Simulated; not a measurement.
# Arsenene bilayer (AA') in a perpendicular field

Wanted: the out-of-plane response of the arsenene bilayer (AA'). A positive field points along +c.

Method: plane-wave DFT, PBE-D3(BJ), built-in PAW.

## 1. Starting point

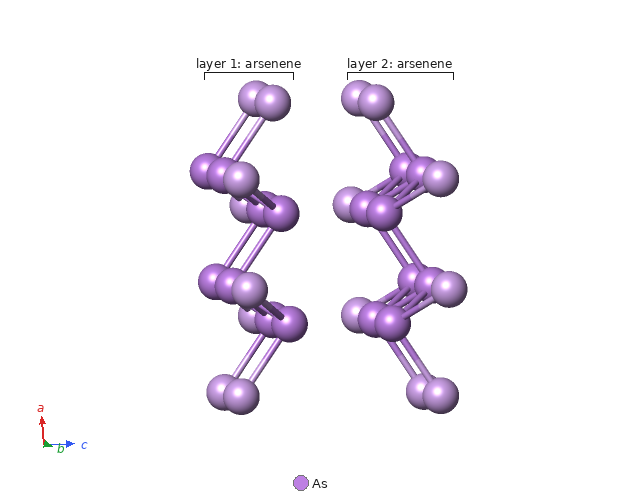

The cell as given, from the side, with the c axis across the page (arsenic purple). 2×2×1 cells are drawn. Some periodic images of atoms are drawn too.

The cell holds 4 atoms: 4 As. Cell: a = 3.610 Å, b = 3.610 Å, c = 42.600 Å, α = 90.0°, β = 90.0°, γ = 120.0°. Regions: layer 1: arsenene, 2 atoms (2 As); layer 2: arsenene, 2 atoms (2 As). Vacuum lies along c.

## 2. Relaxation

The starting cell is a guess, so the in-plane lattice and the atoms are relaxed first, with the slab cut off from its images along the normal.

input.yaml

```yaml
crystal:
  lattice:
    - [3.61, 0.0, 0.0]
    - [-1.805, 3.1263517077, 0.0]
    - [0.0, 0.0, 42.6000000002]
  atoms:
    - { symbol: As, position: [0.6666666667, 0.3333333333, 0.4319248826] }
    - { symbol: As, position: [0.3333333333, 0.6666666667, 0.4647887324] }
    - { symbol: As, position: [0.3333333333, 0.6666666667, 0.5352112676] }
    - { symbol: As, position: [0.6666666667, 0.3333333333, 0.5680751174] }
  periodic: [true, true, false]
kpoints:
  mp_grid: { grid: [12, 12, 1] }
hamiltonian:
  xc: pbe
  dispersion: d3bj
scf:
  occupations: { method: fermi_dirac, width: 0.05 }
  convergence: { dr2_threshold: 1.0e-09 }
relax:
  f_tol: 0.004
  max_steps: 90
  cell: {}
output:
  write_potential: true
  write_density: true
  volumetric_format: npy
```

The run is started by

```sh
$ dft run input.yaml --threads 4 --pin off --max-ram 8192MiB --backend cpu --events-out ev --progress --plain --runs-dir out
```

Numbers of over 12 decimals in the logs are rounded to 6 here.

The program printed:

```text
Warning: relax.cell: scf.convergence.dr2_threshold = 1e-9 eV is looser than the 1.60230732203e-10 eV advised for a relaxation that steers and ends on the stress (1e-10 eV for each atom of the cell: 4, times the square of relax.cell.stress_2d_tol = 0.05 N/m over 15.8 Å (the atoms' height at the walk's start and 5 Å past either face), 3.165e-2 GPa, over a crystal's default 0.05). What an SCF threshold leaves in a stress goes as its square root, and in the free energy as the threshold itself, and one threshold admits the most on a small cell: [figures from the program's tests cut] Set scf.convergence.dr2_threshold to 1.60230732203e-10 eV or tighter. [rest of the remark cut]
Engine: dft, x86_64-unknown-linux-gnu
Pseudopotentials: kind: paw
Pseudopotential: As, paw, valence charge 15, recommended cutoff 420 eV (normal), As.paw
Functional definition: PBE
  parameter kappa = 0.804
  parameter beta = 0.066725
  exchange = pbe_x(kappa = kappa, mu = beta*pi^2/3)
  correlation = pbe_c(beta = beta)
Crystal: 4 atoms, lattice volume = 480.789 Å³
Basis set: ecut = 420 eV, 9287 PW (Γ), exchange–correlation on 50×50×576 points (8 copies of the dense FFT grid, shifted against one another)
Bands: 36, of which v1, the nominal top of the filled ones, is band 30 counted from 1 (29 counted from 0)
Symmetry: 12 space group operations
Space group: P-6m2 (ITA 187), of the structure as read, at distance tolerance 7.8e-5 Å
k-points: 19 of 144 (time reversal used)
Non-local potential: As, projectors of the file, l = 0: 2, l = 1: 2, l = 2: 3, l = 3: 1
PAW form: soft (Blöchl's): semilocal exchange-correlation on the pseudo side does not see the compensation charge
PAW one-centre angular grid: As, 590 points (default); XC on 64 Gauss nodes
Initial density: superposition of atomic densities (neutral atoms: chi_scale 0, normalization atom), corrected by the library's trained network
Initial wavefunctions: pseudopotential atomic-orbital guess
Functional: x = pbe(κ = 0.804, μ = 0.219515), c = pbe(β = 0.066725)
SCF iter   1: F=—  HF=-19425.270517 eV  |F-HF|=—  |Δ(HF+E_count)|=         —  Δρ=1.21e-3  dr2=3.75e-2  ethr=1.77e-3  ⟨swp⟩=11.7  Hψ=3515  notcnv=0
preconditioner: auto → LDOS  [insulator: Δε(μ)=0.307 eV  Ē_g=8.767 eV  σ=0.050 eV  W_gap=0.91  n_scr=26 (ndim 8)  ℏωp=7.6 eV  f_vac=0.774  D(μ)=0.21/eV (n_scr^D=2)  ε∞_Penn≈1.7  β→1.0]
SCF iter   2: F=—  HF=-19425.286111 eV  |F-HF|=—  |Δ(HF+E_count)|=   1.56e-2  Δρ=1.91e-3  dr2=1.72e-1  ethr=6.26e-5  ⟨swp⟩=5.0  Hψ=1953  notcnv=0  defer=15
SCF iter   3: F=—  HF=-19425.268856 eV  |F-HF|=—  |Δ(HF+E_count)|=   1.73e-2  Δρ=8.99e-4  dr2=2.90e-2  ethr=6.26e-5  ⟨swp⟩=3.2  Hψ=1002  notcnv=0  defer=15
SCF iter   4: F=—  HF=-19425.265420 eV  |F-HF|=—  |Δ(HF+E_count)|=   3.44e-3  Δρ=1.49e-4  dr2=7.27e-4  ethr=4.84e-5  ⟨swp⟩=2.2  Hψ=851  notcnv=0  defer=15
SCF iter   5: F=—  HF=-19425.265239 eV  |F-HF|=—  |Δ(HF+E_count)|=   1.82e-4  Δρ=3.96e-5  dr2=4.56e-5  ethr=1.21e-6  ⟨swp⟩=2.8  Hψ=933  notcnv=0  defer=15
SCF iter   6: F=—  HF=-19425.265244 eV  |F-HF|=—  |Δ(HF+E_count)|=   5.79e-6  Δρ=4.12e-6  dr2=1.66e-7  ethr=7.61e-8  ⟨swp⟩=2.9  Hψ=907  notcnv=0  defer=15
SCF iter   7: F=—  HF=-19425.265289 eV  |F-HF|=—  |Δ(HF+E_count)|=   4.47e-5  Δρ=1.24e-6  dr2=1.55e-8  ethr=2.77e-10  ⟨swp⟩=3.6  Hψ=1560  notcnv=0  defer=15
SCF iter   8: F=—  HF=-19425.265289 eV  |F-HF|=—  |Δ(HF+E_count)|=   2.97e-8  Δρ=3.76e-7  dr2=1.10e-9  ethr=2.58e-11  ⟨swp⟩=3.5  Hψ=1360  notcnv=0  defer=15
SCF iter   9: F=-19425.265289 eV  HF=-19425.265289 eV  |F-HF|=6.55e-11  |Δ(HF+E_count)|=   1.91e-9  Δρ=6.06e-8  dr2=3.60e-11  ethr=1.67e-12  ⟨swp⟩=10.1  Hψ=4567  notcnv=0
SCF 1 converged in 9 iterations: F = -19425.265289 eV  dr2 = 3.60e-11
  greatest PAW one-centre occupation: 0.999 electrons in one spin orbital (limit 2), on the As atom at site 0 (counted from 0), in its partial waves of l = 2
relax step   1: F+E_penalty+E_count = -19425.26528914 eV  Δ(F+E_penalty+E_count) = +0.000e0 eV  max|allowed force component| = 8.311e-1 eV/Å  Δτ_max = 0.0000 Å  P = -0.544 N/m  Ω = 480.789 Å³  fix = [c, alpha, beta]  reactions: c +0.000 N/m  (9 SCF iters, accepted)
Crystal: 4 atoms, lattice volume = 482.161 Å³
Basis set: ecut = 420 eV, 9299 PW (Γ), exchange–correlation on 50×50×576 points (8 copies of the dense FFT grid, shifted against one another)
Initial density: handed on by an earlier stage of this run
Initial wavefunctions: those handed on with the density
iter 1 solved again at ethr=1.12e-4 eV; its pass at ethr=3.10e-3 eV (dr2=6.70e-2 eV) is discarded
SCF iter   1: F=—  HF=-19425.430057 eV  |F-HF|=—  |Δ(HF+E_count)|=         —  Δρ=5.72e-3  dr2=6.65e-2  ethr=1.12e-4  ⟨swp⟩=2.0  Hψ=3724  notcnv=0
preconditioner: auto → Resta (q_TF=auto, 1.928 Å⁻¹)  ε∞=1.7  [insulator: Δε(μ)=0.772 eV  Ē_g=8.834 eV  σ=0.050 eV  W_gap=1.00  n_scr=26 (ndim 8)  ℏωp=7.6 eV  f_vac=0.764  D(μ)=0.00/eV (n_scr^D=0)  ε∞_Penn≈1.7  vacuum switching on, ρ_ref=5.7e-3 e/Å³]
SCF iter   2: F=—  HF=-19425.434013 eV  |F-HF|=—  |Δ(HF+E_count)|=   3.96e-3  Δρ=2.90e-3  dr2=1.96e-2  ethr=1.11e-4  ⟨swp⟩=2.5  Hψ=952  notcnv=0
SCF iter   3: F=—  HF=-19425.444509 eV  |F-HF|=—  |Δ(HF+E_count)|=   1.05e-2  Δρ=1.52e-3  dr2=6.19e-2  ethr=3.27e-5  ⟨swp⟩=3.0  Hψ=1154  notcnv=0  recentre
SCF iter   4: F=—  HF=-19425.437856 eV  |F-HF|=—  |Δ(HF+E_count)|=   6.65e-3  Δρ=2.46e-4  dr2=4.26e-4  ethr=3.27e-5  ⟨swp⟩=2.6  Hψ=971  notcnv=0
SCF iter   5: F=—  HF=-19425.437913 eV  |F-HF|=—  |Δ(HF+E_count)|=   5.62e-5  Δρ=7.28e-5  dr2=3.53e-5  ethr=7.09e-7  ⟨swp⟩=4.2  Hψ=1554  notcnv=0
SCF iter   6: F=—  HF=-19425.437922 eV  |F-HF|=—  |Δ(HF+E_count)|=   9.17e-6  Δρ=2.51e-5  dr2=3.40e-6  ethr=5.88e-8  ⟨swp⟩=2.7  Hψ=1240  notcnv=0
SCF iter   7: F=—  HF=-19425.437970 eV  |F-HF|=—  |Δ(HF+E_count)|=   4.78e-5  Δρ=6.10e-6  dr2=2.28e-7  ethr=5.67e-9  ⟨swp⟩=3.0  Hψ=1026  notcnv=0
SCF iter   8: F=—  HF=-19425.437970 eV  |F-HF|=—  |Δ(HF+E_count)|=   3.58e-7  Δρ=1.08e-6  dr2=7.03e-9  ethr=3.79e-10  ⟨swp⟩=4.0  Hψ=1495  notcnv=0
SCF iter   9: F=-19425.437970 eV  HF=-19425.437970 eV  |F-HF|=3.31e-10  |Δ(HF+E_count)|=   7.75e-9  Δρ=2.98e-7  dr2=6.20e-10  ethr=1.67e-12  ⟨swp⟩=11.1  Hψ=4756  notcnv=0
SCF 2 converged in 9 iterations: F = -19425.437970 eV  dr2 = 6.20e-10
  greatest PAW one-centre occupation: 0.999 electrons in one spin orbital (limit 2), on the As atom at site 3 (counted from 0), in its partial waves of l = 2
[...]
SCF iter   2: F=—  HF=-19425.464158 eV  |F-HF|=—  |Δ(HF+E_count)|=   6.22e-4  Δρ=9.26e-4  dr2=1.33e-3  ethr=8.61e-6  ⟨swp⟩=1.7  Hψ=777  notcnv=0
SCF iter   3: F=—  HF=-19425.464701 eV  |F-HF|=—  |Δ(HF+E_count)|=   5.43e-4  Δρ=1.73e-4  dr2=9.86e-4  ethr=2.22e-6  ⟨swp⟩=3.0  Hψ=942  notcnv=0
SCF iter   4: F=—  HF=-19425.464599 eV  |F-HF|=—  |Δ(HF+E_count)|=   1.02e-4  Δρ=5.91e-5  dr2=1.04e-4  ethr=1.64e-6  ⟨swp⟩=2.5  Hψ=816  notcnv=0
SCF iter   5: F=—  HF=-19425.464585 eV  |F-HF|=—  |Δ(HF+E_count)|=   1.38e-5  Δρ=1.91e-5  dr2=2.01e-6  ethr=1.73e-7  ⟨swp⟩=2.9  Hψ=946  notcnv=0
SCF iter   6: F=—  HF=-19425.464650 eV  |F-HF|=—  |Δ(HF+E_count)|=   6.49e-5  Δρ=5.50e-6  dr2=2.35e-7  ethr=3.35e-9  ⟨swp⟩=3.2  Hψ=1364  notcnv=0
SCF iter   7: F=—  HF=-19425.464650 eV  |F-HF|=—  |Δ(HF+E_count)|=   2.71e-7  Δρ=1.32e-6  dr2=1.11e-8  ethr=3.92e-10  ⟨swp⟩=2.9  Hψ=972  notcnv=0
SCF iter   8: F=-19425.464650 eV  HF=-19425.464650 eV  |F-HF|=1.31e-10  |Δ(HF+E_count)|=   2.18e-8  Δρ=2.08e-7  dr2=3.54e-10  ethr=1.67e-12  ⟨swp⟩=8.7  Hψ=5321  notcnv=0
SCF 3 converged in 8 iterations: F = -19425.464650 eV  dr2 = 3.54e-10
relax step   3: F+E_penalty+E_count = -19425.46465037 eV  Δ(F+E_penalty+E_count) = -2.668e-2 eV  max|allowed force component| = 4.054e-1 eV/Å  Δτ_max = 0.0543 Å  P = -0.653 N/m  Ω = 481.165 Å³  energy of the carried Pulay correction = -9.503e-6 eV  fix = [c, alpha, beta]  reactions: c +0.000 N/m  (8 SCF iters, accepted)
[...]
relax step   4: F+E_penalty+E_count = -19425.50388181 eV  Δ(F+E_penalty+E_count) = -3.923e-2 eV  max|allowed force component| = 2.224e-1 eV/Å  Δτ_max = 0.1579 Å  P = +0.479 N/m  Ω = 465.097 Å³  energy of the carried Pulay correction = +4.034e-4 eV  fix = [c, alpha, beta]  reactions: c +0.000 N/m  (10 SCF iters, accepted)
[...]
relax step   5: F+E_penalty+E_count = -19425.51269401 eV  Δ(F+E_penalty+E_count) = -8.812e-3 eV  max|allowed force component| = 3.469e-2 eV/Å  Δτ_max = 0.0807 Å  P = +0.161 N/m  Ω = 469.217 Å³  energy of the carried Pulay correction = +2.962e-4 eV  fix = [c, alpha, beta]  reactions: c +0.000 N/m  (9 SCF iters, accepted)
[...]
relax step   6: F+E_penalty+E_count = -19425.51283281 eV  Δ(F+E_penalty+E_count) = -1.388e-4 eV  max|allowed force component| = 2.440e-3 eV/Å  Δτ_max = 0.0021 Å  P = +0.018 N/m  Ω = 469.927 Å³  energy of the carried Pulay correction = +2.778e-4 eV  fix = [c, alpha, beta]  reactions: c +0.000 N/m  (6 SCF iters, accepted)
Basis set: ecut = 420 eV, 9041 PW (Γ), exchange–correlation on 48×48×576 points (8 copies of the dense FFT grid, shifted against one another)
Initial wavefunctions: pseudopotential atomic-orbital guess (no wavefunctions were taken with the density)
iter 1 solved again at ethr=1.03e-7 eV; its pass at ethr=3.10e-3 eV (dr2=6.19e-5 eV) is discarded
SCF iter   1: F=—  HF=-19425.512560 eV  |F-HF|=—  |Δ(HF+E_count)|=         —  Δρ=6.54e-6  dr2=6.07e-8  ethr=1.03e-7  ⟨swp⟩=6.1  Hψ=6133  notcnv=0
SCF iter   2: F=—  HF=-19425.512569 eV  |F-HF|=—  |Δ(HF+E_count)|=   8.96e-6  Δρ=3.94e-6  dr2=2.65e-8  ethr=1.01e-10  ⟨swp⟩=4.0  Hψ=1957  notcnv=0
SCF iter   3: F=—  HF=-19425.512569 eV  |F-HF|=—  |Δ(HF+E_count)|=   1.63e-8  Δρ=1.37e-6  dr2=4.18e-9  ethr=4.42e-11  ⟨swp⟩=2.0  Hψ=880  notcnv=0
SCF iter   4: F=—  HF=-19425.512569 eV  |F-HF|=—  |Δ(HF+E_count)|=   3.41e-9  Δρ=6.10e-7  dr2=1.56e-8  ethr=6.97e-12  ⟨swp⟩=4.0  Hψ=1447  notcnv=0
SCF iter   5: F=-19425.512569 eV  HF=-19425.512569 eV  |F-HF|=7.28e-11  |Δ(HF+E_count)|=   1.91e-9  Δρ=1.50e-7  dr2=5.28e-11  ethr=1.67e-12  ⟨swp⟩=12.4  Hψ=4951  notcnv=0
SCF 7 converged in 5 iterations: F = -19425.512569 eV  dr2 = 5.28e-11
relax step   7: F+E_penalty+E_count = -19425.51256877 eV  Δ(F+E_penalty+E_count) = +2.640e-4 eV  max|allowed force component| = 2.459e-3 eV/Å  Δτ_max = 0.0000 Å  P = +0.016 N/m  Ω = 469.927 Å³  fix = [c, alpha, beta]  reactions: c +0.000 N/m  stress off target by 1.60e-2 N/m on what of the cell is left free  SCF on the basis re-selected at this cell (its energy is not comparable with the rows above)  (5 SCF iters)
basis re-selected at this cell: Δ(F+E_penalty+E_count) = +2.640e-4 eV, ΔP = -0.002 N/m vs the last step (what re-selecting the basis moved, of the pressure what is left beyond the Pulay correction that the steps carried, after the strain that the cell walked since its last selection, with what the two solves' SCF thresholds leave and, on support functions, any second-order correction that the steps lacked; it is no measure of the basis error at this ecutwfc). The dense FFT grid was sized anew with the basis: this SCF ran on 24×24×288 points, the steps before it on 25×25×288, so part of this shift can come from that change (see relax.cell in the input reference). [rest of the remark cut]
WARN: The output density's exchange-correlation potential varies sharply where the density is thin. Do not read a vacuum level from v_tot or v_xc, or from such a field of the output density. On a cell that repeats whose density bears no net charge and no dipole along the vacuum's axis use v_es (v_loc + v_h of the components); under efield.dipole_correction with no amplitude use v_es + v_field, which holds any externa [...]
SCF converged after 5 iterations
Free energy (F): -19425.512569 eV
Harris-Foulkes:  -19425.512569 eV  (|F-HF|=7.28e-11)
Internal energy: -19425.512568 eV  (E = F + TS)
E sigma→0 (E₀):  -19425.512569 eV
Entropy (-TS):   -0.000000 eV (-0.000 meV/atom)
Fermi energy:    -4.610438 eV
--- Per-component energies (eV) ---
  E_band       = -1829.233731
  E_kinetic    = 409.119468
  E_local      = -229706.024606  (includes V_loc(G=0)·N_el)
  E_nonlocal   = -2682.946467
  E_hartree    = 114766.801206
  E_xc         = -315.891270
  E_vxc        = -315.232028  (∫ρ·V_xc dr)
  E_paw        = -7338.200639  (= ΣΔE_a)
  E_vpaw       = 932.248281  (= ΣTr[D̂ρ^β])
  E_aug_tail   = 0.000028  (compensation charges beyond the density's cutoff)
  E_ewald      = 105442.642712
  E_disp       = -1.013000  (pairwise vdW)
  E_smearing   = -0.000000  (= −TS)
  E_closure    = -0.000000  (closes the sum)
  Σ components = -19425.512569   (vs F -19425.512569, Δ=0.00e0)
--- Forces (eV/Å), atoms counted from 1 ---
  atom   1  As     0.00000000     0.00000000    -0.00245921
  atom   2  As     0.00000000    -0.00000000     0.00211992
  atom   3  As     0.00000000    -0.00000000    -0.00211992
  atom   4  As     0.00000000     0.00000000     0.00245921
  max |Σ_I F_I| component: 2.31e-18 eV/Å
--- 2D stress c σ (N/m, compression-positive) ---
        0.015964       0.000000       0.000000
        0.000000       0.015964       0.000000
        0.000000       0.000000       0.000000
  P = ½ c Tr σ = 0.0160 N/m
--- Band table (eV; the first three rows and the last of 19) ---
  k-point 0: bands = [... 26 lower, -5.2869, -5.2869, -5.2572, -5.2572, -3.3399, -2.9294, -1.8020, -1.8020, ... 2 higher]
  k-point 1: bands = [... 26 lower, -6.1610, -5.5021, -5.4720, -5.3833, -2.7187, -2.4193, -1.9239, -1.7280, ... 2 higher]
  k-point 2: bands = [... 26 lower, -6.2960, -5.9769, -5.9461, -5.3338, -3.1246, -2.8840, -1.2403, -1.1915, ... 2 higher]
  k-point 18: bands = [... 26 lower, -7.7239, -7.4543, -7.3394, -7.1082, -3.6442, -3.2201, -1.1817, -1.1725, ... 2 higher]
  the weakly bound empty levels are not read free of the cell's end (no_gap_told)
--- Relaxed structure (6 steps of the walk, 6 accepted, 1 SCFs on fresh bases) ---
  F+E_penalty+E_count = -19425.51256877 eV   max|allowed force component| = 2.459e-3 eV/Å   (the final SCF, on the basis selected at the relaxed cell)
  cell:  # Å, volume = 469.9269 Å³
    - [3.568988, 0, 0.0]
    - [-1.784494, 3.090834, 0.0]
    - [0.0, 0.0, 42.6000000002]
  atoms:
    - { symbol: As, position: [0.666667, 0.333333, 0.422059] }
    - { symbol: As, position: [0.333333, 0.666667, 0.454889] }
    - { symbol: As, position: [0.333333, 0.666667, 0.545111] }
    - { symbol: As, position: [0.666667, 0.333333, 0.577941] }
```

Elapsed: 60 s, on 4 threads of Intel Xeon at 2.70GHz, shared host; peak memory 0.93 GiB; 3.7 min of CPU time.

Relaxation path:

| step | energy less that of the first step (eV) | largest force component (eV/Å) | volume (Å³) |
| --- | --- | --- | --- |
| 1 | 0.0000 | 0.8311 | 480.79 |
| 2 | -0.1727 | 0.4854 | 482.16 |
| 3 | -0.1994 | 0.4054 | 481.17 |
| 4 | -0.2386 | 0.2224 | 465.10 |
| 5 | -0.2474 | 0.0347 | 469.22 |
| 6 | -0.2475 | 0.0024 | 469.93 |
| 7* | -0.2473 | 0.0025 | 469.93 |

Relaxation steps marked * repeat the geometry before them on a plane-wave basis chosen anew for their cell, so energy and pressure can jump there.

The run keeps the 12 symmetry operations that it works with, so distortions that break them were not tested.

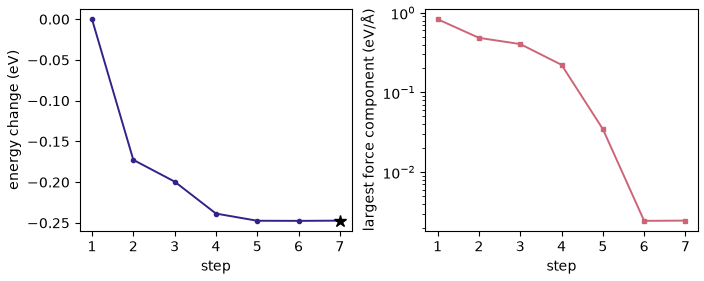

Energy and largest force along the relaxation. Stars mark steps on a basis chosen anew.

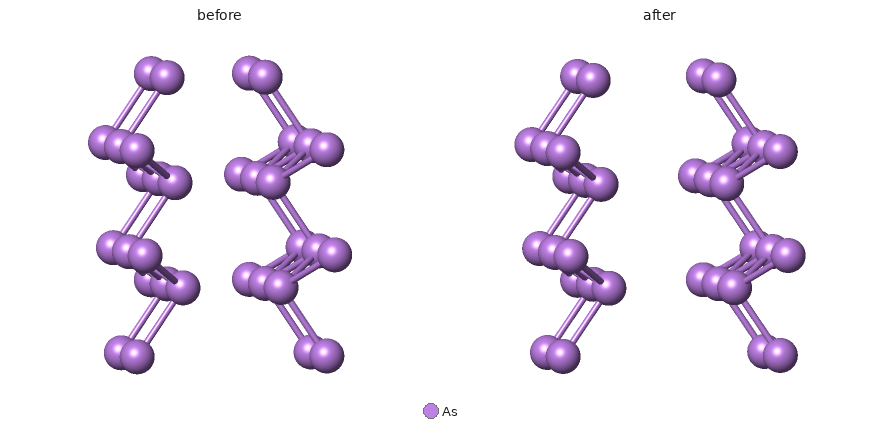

Before and after, at one scale.

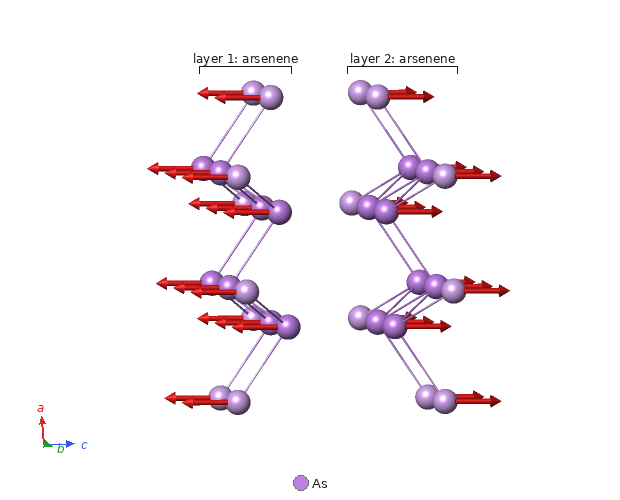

Displacements in the relaxation, exaggerated, measured against the changing cell; the longest in the cell stands for 0.42 Å. 2×2×1 cells are drawn. Some periodic images of atoms are drawn too.

| cell as run | before | after | change |
| --- | --- | --- | --- |
| a (Å) | 3.610 | 3.569 | -1.1 % |
| b (Å) | 3.610 | 3.569 | -1.1 % |

The atoms that moved most (Å, along periodic axes as changes of fractional coordinates times the final cell, across vacuum about the mean position):

| atom | dx | dy | dz | length |
| --- | --- | --- | --- | --- |
| As3 | 0.000 | 0.000 | 0.422 | 0.422 |
| As2 | 0.000 | 0.000 | -0.422 | 0.422 |
| As1 | 0.000 | 0.000 | -0.420 | 0.420 |
| As4 | 0.000 | 0.000 | 0.420 | 0.420 |

The lattice constant a goes from 3.610 to 3.569 Å.

[end of part 1 of 3]

[Logs are printed without paths, hosts, clocks, repeated set-up lines and the standing remarks that a program may print on its own settings, such as how far it seeks lower states.]

[Hosts, paths, dates, database ids (printed as entryN), source tags and the programs' standing remarks are cut or masked in the printed files.]

[Maps of the electrostatic potential energy from the program leave out the sawtooth potential of an applied field or a dipole correction, so their vacuum need not be flat; planar profiles and work functions include it.]
